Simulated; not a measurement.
```xyz
10

Ir   -0.0579   -0.0969    0.2720
H    -0.0086    0.0305    1.9064
C    -0.0460   -0.1191   -1.9621
O     0.3828    0.6363   -2.7683
C     1.8596   -0.0725    0.2816
O     3.0345   -0.0372    0.3516
C    -1.0149    1.5648    0.2454
O    -1.5842    2.5943    0.2940
C    -1.0010   -1.7555    0.5356
O    -1.5643   -2.7447    0.8438
```

Geometry: PBE-D4/def2-SVPD; core potentials replace the inner electrons of Ir.

The calculation used UKS PBE0-D4/def2-TZVPD.

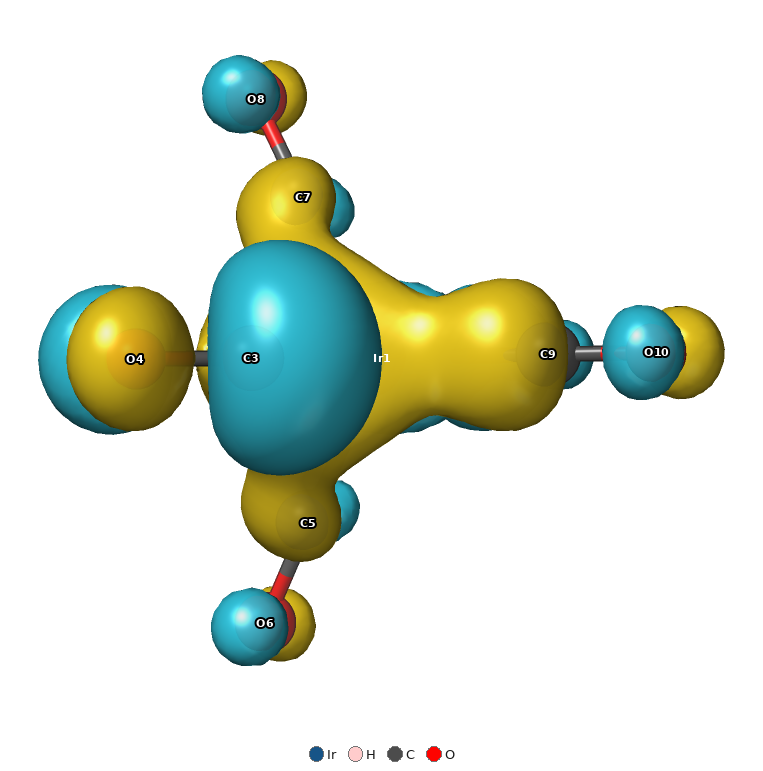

C$_{4}$HIrO$_{4}$ (IrH(CO)4) (charge −1, doublet). The HOMO (α) at ±0.1 Å⁻³ᐟ² (yellow and cyan are the two phases), seen across its widest extent.

Q: What is the character of this orbital?

A: Its weight (Hirshfeld) is mainly on C3 (about 35 %), Ir1 (about 20 %), O4 (about 20 %), H2 (about 5 %) and C9 (about 5 %). Its energy is −0.21 eV.

Time and hardware: the PBE0-D4/def2-TZVPD single point behind this (10 atoms in its input) took 29 s (wall time) on 4 threads of Intel Xeon Platinum 8259CL. The host was shared, and the program was a development build.
